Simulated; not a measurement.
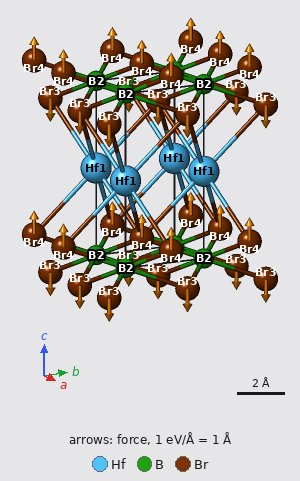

Starting geometry of solid HfBBr₂ (a generated structure, set up in P-3m1) (coarse preliminary run) with the computed forces as orange arrows. Style: ball-and-stick. Shown: the cell of the calculation, slightly off an axis.

Level of theory: DFT PBE, scalar-relativistic, plane waves, PAW.

Input
```yaml
crystal:
  lattice:
    - [4.81970129, 0.0, 0.0]
    - [-2.40985064, 4.17398376, 0.0]
    - [0.0, 0.0, 7.59900693]
  atoms:
    - { symbol: Hf, position: [0.0, 0.0, 0.5] }
    - { symbol: B, position: [0.0, 0.0, 0.0] }
    - { symbol: Br, position: [0.33333333, 0.66666667, 0.87059827] }
    - { symbol: Br, position: [0.66666667, 0.33333333, 0.12940173] }
basis:
  ecutwfc: 420
kpoints:
  mp_grid: { grid: [6, 6, 2] }
hamiltonian:
  xc: pbe
scf:
  occupations: { method: gaussian, width: 0.1 }
  lower_state_search: "off"
output:
  forces: true
  stress: true
  eigenvalues: true
relax:
  adjacent_minimum: "off"
  f_tol: 0.04
  max_steps: 70
  cell: { stress_tol: 0.4 }
```

Launched with:
```bash
dft run input.yaml --threads 1 --pin off --max-ram 2048MiB --backend cpu --events-out ev --progress --plain --runs-dir out
```

> Is this structure relaxed? If not, where do the atoms go?

It isn't relaxed: the largest force vector, on Br atoms, is 1.05 eV/Å. The atoms end up moving mostly along the starting forces (cosine between the two patterns 1.00). The largest moves relative to the cell, 0.91 Å, are those of Br3 and Br4. Br3 goes along −c. Hf and B stay in place. Cell: a = b 4.820 → 4.959 Å (+2.9 %), c 7.599 → 4.407 Å (−42.0 %). Volume −38.6 %. Among the contacts that change: Br3–Br4 6.282 → 3.207 Å, Hf1–B2 3.800 → 2.204 Å, Hf1–Br3 3.959 → 2.953 Å, B2–Br3 2.951 → 3.223 Å. New near contacts form: Hf1–B2 (3.80 → 2.20 Å). The space group stays P-3m1 (No. 164). After 12 accepted moves (13 points after the start) the energy has fallen by 7.400 eV per cell of the calculation. Largest force component: 1.1 eV/Å at the start, 0.0037 eV/Å at the end. Pressure: −5.48 GPa at the start and 0.09 GPa at the end. The SCF was repeated once at an unchanged geometry on a basis and grid sized afresh for the cell, which shifted the energy by 1.8 meV per cell of the calculation at most.

Limits of the set-up: the k-point mesh may be coarse for a cell with partly filled bands.

Run time: the PBE cell relaxation behind this (4 atoms in its input) took 31 s (wall time) on one thread of Intel Xeon 6975P-C (Granite Rapids), with a peak memory of 0.5 GiB. The host was shared, so the time is rough. The program was a development build.
